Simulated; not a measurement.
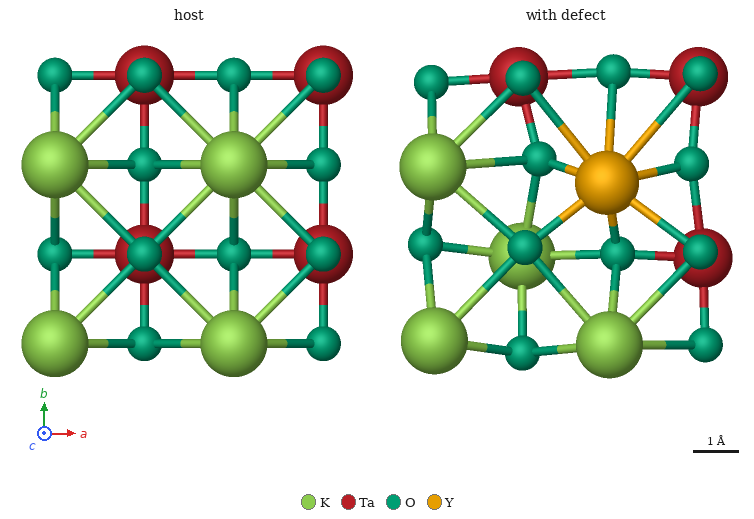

Left: perfect KTaO₃. Right: the same region with a pair of point defects, after relaxing the atoms in a supercell of 40 sites. The picture is a ball-and-stick view of the atoms within 5.0 Å of one point, in a slice 5.0 Å thick across the line of sight, seen along the c axis.

All numbers below come from DFT, PBEsol, PAW, plane waves. Set-up: plane-wave cutoff 420 eV; k-point mesh 1 × 1 × 1; mesh shifted by (0.25, 0.25, 0.25); no spin polarisation. Fermi-Dirac smearing of 0.01 eV. The axes drawn are those of the host's conventional cell.

Q: Which defect is it?

A: A potassium atom is replaced by yttrium and a tantalum atom is replaced by potassium, the two sites 3.5 Å apart.

The charge state of the cell is 0.

Q: How does the lattice respond?

A: In the host the K atom has 12 O at 2.82 Å; the Y atom ends with 4 O at 2.09 to 2.42 Å. In the host the Ta atom has 6 O at 1.99 Å; the K atom ends with 6 O at 2.31 to 2.76 Å. Of the host's atoms, an oxygen atom moves furthest from its site, by 1.51 Å. The Y atom itself moves 0.58 Å from where it was put. The K atom itself moves 0.76 Å from where it was put.

Limits of the set-up: the periodic images lie only 8.0 Å apart, so the values are limited by the cell's size.

The run behind this (40 atoms in its input, 3 SCF iterations) took 2.7 min (wall time) on 7 threads of Arm Neoverse V2. Command: `dft run in.yaml --threads 7 --pin off --max-ram 13300MiB --runs-dir r --events-out ev --progress --plain`. The machine was shared, so the time is rough. The program was a development build.
